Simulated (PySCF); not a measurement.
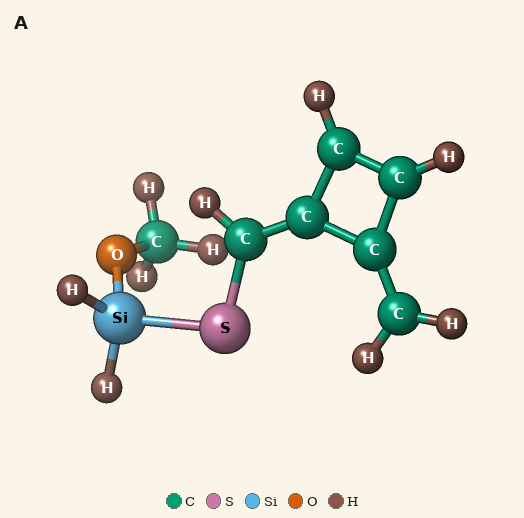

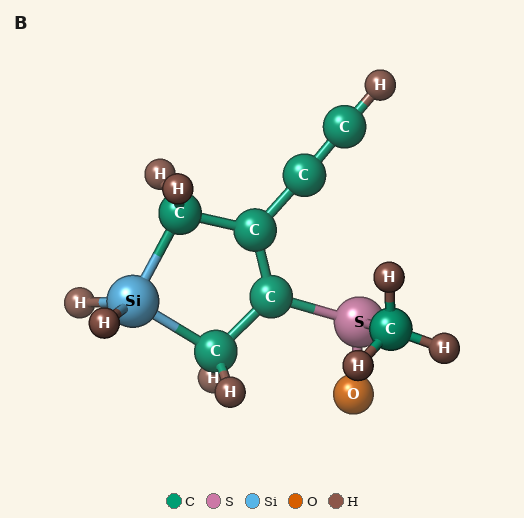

2 stationary structures of one formula. Geometries: GFN2-xTB. Electronic energies: PBE0/pcSseg-1 (PySCF 2.14.0), without zero-point energy. No frequency run is at hand to confirm each as a minimum. Each is one conformer, not always the lowest.

Question: Rank them by energy, lowest first.

Answer: A is lowest; B lies 48.3 kcal/mol above it. A is `C=C1C=C/C1=C/S[SiH2]OC`, B is `C#CC1=C([S@@](C)=O)C[SiH2]C1`.

The geometry is semi-empirical. Around Si such bond lengths and angles can be off by a tenth of an ångström or more and by several degrees, and values that hang on the shape move with them.

Cost: of two timed runs behind this (PBE0/pcSseg-1 NMR shielding; inputs of 20 atoms), the shorter took 93 s of wall time and the longer 2 min, on one thread of Arm Neoverse N1. The hosts were shared, so the times are rough.
